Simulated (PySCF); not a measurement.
**Run report: C$_{4}$H$_{9}$NSi$_{2}$, NMR shielding calculation**

- system: C$_{4}$H$_{9}$NSi$_{2}$
- method: GIAO PBE0/def2-SVP NMR shielding, non-relativistic, gas phase (PySCF 2.14.0)

The geometry comes from this level: GFN2-xTB. It belongs to a series of runs on one base structure; here: PBE0/def2-SVP; guess atom. Figures and captions count atoms from 1; the log counts them from 0 in places.

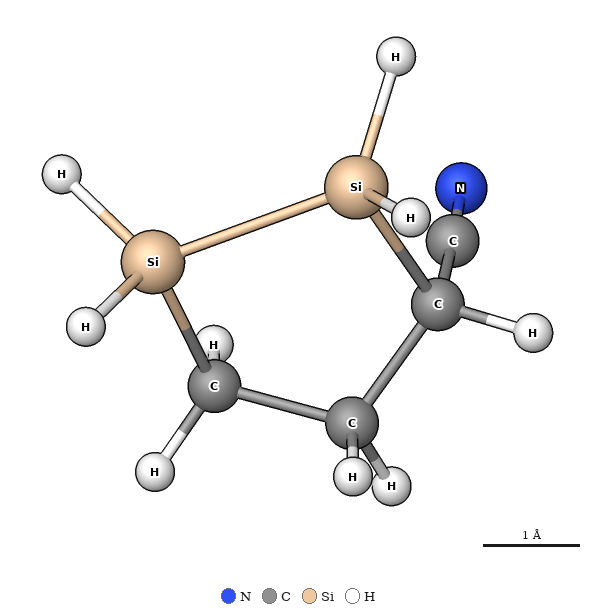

Figure 1. The structure as given in the input (ball-and-stick view, seen at a tilt).

## Results in brief

```csv
quantity,value
outcome,converged
total energy,−790.726194 hartree
HOMO,−8.09 eV
LUMO,−0.33 eV
dipole moment,3.77 D
"isotropic shielding, N",−2.4 ppm
"isotropic shielding, C",81.1 to 186.1 ppm
"isotropic shielding, Si",467.5 to 476.0 ppm
"isotropic shielding, H",27.6 to 30.8 ppm
hardware,"1 CPU thread, shared host"
wall time,25 s
peak memory,0.68 GiB
```

## Notes

Settings chosen away from the usual ones: PBE0/def2-SVP; guess atom.

## Input file
```
{"job": {"kind": "nmr", "xc": "PBE0", "basis": "def2-SVP", "pop": false, "scf": {"guess": "atom"}}, "charge": 0, "multiplicity": 1}
N     -1.911411    -0.836119     2.231016
C     -1.638097    -0.569713     1.150547
C     -1.261769    -0.212293    -0.179345
C     -0.127782    -1.123868    -0.676306
C      1.161481    -0.892121     0.112566
Si     1.581192     0.977835     0.114233
Si    -0.623615     1.623325    -0.177581
H     -2.142941    -0.331374    -0.816263
H      0.045484    -0.915241    -1.736267
H     -0.433228    -2.172079    -0.593977
H      1.959834    -1.504536    -0.307001
H      1.009814    -1.234147     1.138732
H      2.265077     1.355416     1.353146
H      2.481793     1.290568    -1.004198
H     -1.024092     2.187744    -1.474620
H     -1.349340     2.365545     0.853907
```

The first line tells a small driver script what to run in PySCF; the rest is the geometry in Å.

Launch command:
```bash
OMP_NUM_THREADS=1 python <driver script> task.json out
```

## Log
```
final grid: 128024 points
cycle   1  E = -790.4433098742  dE =  1.916e+00  |g| = 1.023e+00  |ddm| = 4.461e+00
cycle   2  E = -790.2489411484  dE =  1.944e-01  |g| = 1.321e+00  |ddm| = 2.700e+00
cycle   3  E = -790.7099471161  dE = -4.610e-01  |g| = 2.628e-01  |ddm| = 1.674e+00
cycle   4  E = -790.7227721217  dE = -1.283e-02  |g| = 1.196e-01  |ddm| = 2.863e-01
cycle   5  E = -790.7260408861  dE = -3.269e-03  |g| = 2.331e-02  |ddm| = 1.428e-01
cycle   6  E = -790.7261861196  dE = -1.452e-04  |g| = 5.157e-03  |ddm| = 3.628e-02
cycle   7  E = -790.7261937888  dE = -7.669e-06  |g| = 1.108e-03  |ddm| = 9.268e-03
cycle   8  E = -790.7261940865  dE = -2.977e-07  |g| = 3.075e-04  |ddm| = 1.447e-03
cycle   9  E = -790.7261941084  dE = -2.190e-08  |g| = 7.329e-05  |ddm| = 3.915e-04
cycle  10  E = -790.7261941099  dE = -1.498e-09  |g| = 1.443e-05  |ddm| = 1.343e-04
cycle  11  E = -790.7261941100  dE = -6.503e-11  |g| = 4.991e-06  |ddm| = 3.416e-05
converged SCF energy = -790.7261941100

GIAO shielding tensors (ppm)
atom      isotropic    diamagn.    paramagn.     s11        s22        s33       span
  0 N       -2.423     330.458    -332.881   -163.791   -130.525    287.047    450.838
  1 C       81.133     273.464    -192.331    -31.395    -18.092    292.887    324.282
  2 C      183.788     255.516     -71.728    175.309    178.224    197.832     22.523
  3 C      166.518     247.424     -80.906    149.533    169.848    180.173     30.640
  4 C      186.067     248.784     -62.716    169.935    186.222    202.045     32.110
  5 Si     476.043     882.108    -406.066    444.768    458.625    524.736     79.968
  6 Si     467.549     882.439    -414.890    422.589    459.544    520.514     97.925
  7 H       29.573      29.125       0.448     25.335     26.501     36.883     11.549
  8 H       30.775      32.436      -1.661     26.193     28.395     37.736     11.542
  9 H       29.473      30.492      -1.019     23.716     27.764     36.941     13.225
 10 H       30.540      30.061       0.479     24.973     28.013     38.634     13.661
 11 H       30.554      32.438      -1.884     25.841     28.584     37.237     11.396
 12 H       27.700      29.638      -1.938     24.288     24.926     33.885      9.598
 13 H       27.919      29.680      -1.761     24.344     25.179     34.233      9.889
 14 H       27.697      30.054      -2.357     24.050     24.986     34.055     10.005
 15 H       27.613      29.841      -2.229     23.897     25.646     33.294      9.397
```

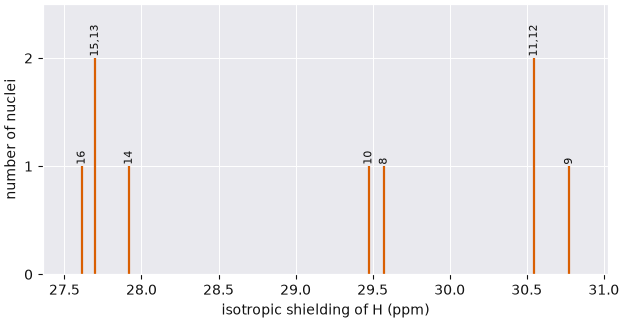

Figure 2. Isotropic shieldings of the hydrogen nuclei in this fixed geometry, labelled by atom number; shielding grows to the right, so chemical shift grows to the left. The least shielded is H16 (27.6 ppm), the most shielded H9 (30.8 ppm).

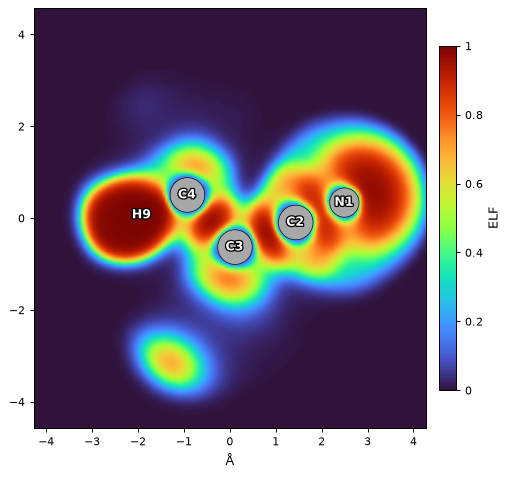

Figure 3. Electron localisation function on the plane of atoms C2, C3 and C4. Grey discs, where drawn, cover atomic cores. Atoms in the plane: N, C and H. C–N (1.15 Å): the ELF peaks at about 0.85 between the atoms (a double or triple bond). C–C (1.54 Å): the ELF peaks at about 0.95 between the atoms, which marks a shared electron pair.

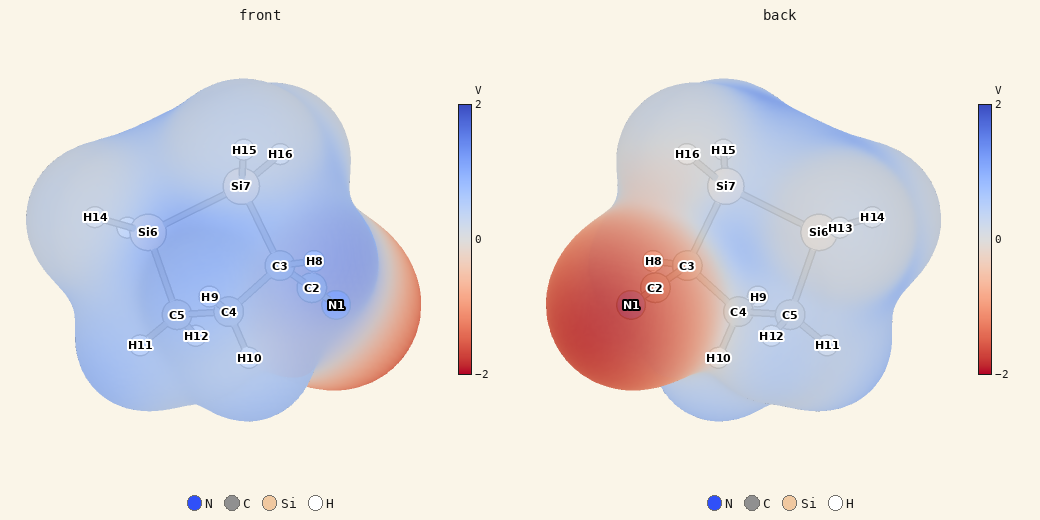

Figure 4. The electrostatic potential painted on the density surface at 0.001 e/bohr³, seen face on and from behind; the colour scale runs from red (negative) to blue (positive). Its dipole moment is 3.77 D.

Hardware: one thread of Arm Neoverse V2. The machine was shared with other jobs.
